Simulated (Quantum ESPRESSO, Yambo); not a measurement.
A series of runs on ZrSe2 (1T monolayer).

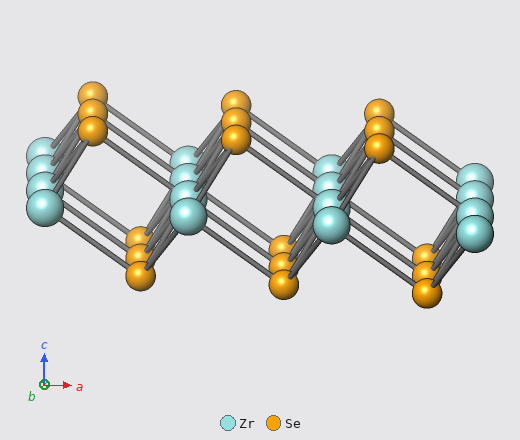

The structure (zirconium light teal, selenium orange). 3×3×1 cells are drawn. Some periodic images of atoms are drawn too.

The cell holds 3 atoms: 1 Zr and 2 Se. Cell: a = 3.808 Å, b = 3.808 Å, c = 16.000 Å, α = 90.0°, β = 90.0°, γ = 120.0°. Vacuum lies along c.

```
Zr Se
1.0
     3.80823    0.00000    0.00000
    -1.90412    3.29803    0.00000
     0.00000    0.00000   16.00000
Zr Se
1 2
Cartesian
  0.0000 0.0000 8.0000
  0.0000 2.1987 9.5766
  1.9041 1.0993 6.4234
```

The structure was relaxed with PBE. The runs that relaxed it are not among those shown.

Gaps on the mesh. One mesh (6×6×1), Godby-Needs plasmon pole, 124 bands in every cell; biaxial strain per length. Bindings count from the shifted direct gap of the exciton run. Program: Yambo 5.3.0.

| run | strain (%) | PBE gap (eV) | G0W0 gap (eV) |
| --- | --- | --- | --- |
| -2 % | -2 | 0.277 | 1.148 |
| +0 % | 0 | 0.530 | 1.504 |
| +2 % | 2 | 0.751 | 1.806 |

Question: Fit the last column against the strain by a straight line and predict the withheld run, -1 % (strain = -1). How good is the prediction?

Least squares: the means are x = 0 and y = 1.486 eV; Σ(x − x̄)(y − ȳ) = 1.316 and Σ(x − x̄)² = 8, so the slope is 0.1645.

G0W0: 1.486 +0.1645 x eV, with an r.m.s. residual of 0.013 eV. It predicts 1.321 eV; the run gave 1.334 eV, a miss of +0.013 eV, 2 % of the range of the series. The prediction is good.

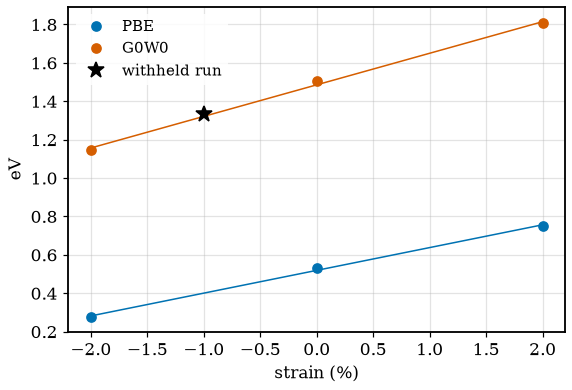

The fit and the withheld run.

At zero strain the slopes are +119 (PBE) and +164 (G0W0) meV per %.

Limits: not at the basis limit; no spin-orbit coupling.

Measured cost of this study's runs, whether or not they are used above (PBE, ZrSe2, 3 atoms, cutoff 104 Ry), on shared hosts:

| program | run | k-mesh | bands | hardware | runs | wall time |
| --- | --- | --- | --- | --- | --- | --- |
| Quantum ESPRESSO's pw.x | SCF | 9×9×1 | – | 8 MPI ranks of AMD EPYC 7R43 (Zen 3) | 4 | 39 to 75 s each |
| Quantum ESPRESSO's pw.x | states at fixed density | 6×6×1 | 124 | 8 MPI ranks of AMD EPYC 7R43 (Zen 3) | 4 | 26 to 38 s each |

Each time is that of one step. Some steps read the files of earlier runs, which need not all be listed here.

[Paths, hosts, dates, memory and timing lines, banners, echoed tables and standing remarks are left out of the program output.]

[Logs are printed without paths, hosts, clocks, repeated set-up lines and the standing remarks that a program may print on its own settings, such as how far it seeks lower states.]

[Runs of the session that timed out or met a known fault of the program may be left out.]

[Hosts, paths, dates, database ids (printed as entryN), source tags and the programs' standing remarks are cut or masked in the printed files.]

[This study's Quantum ESPRESSO runs used version 7.5.]
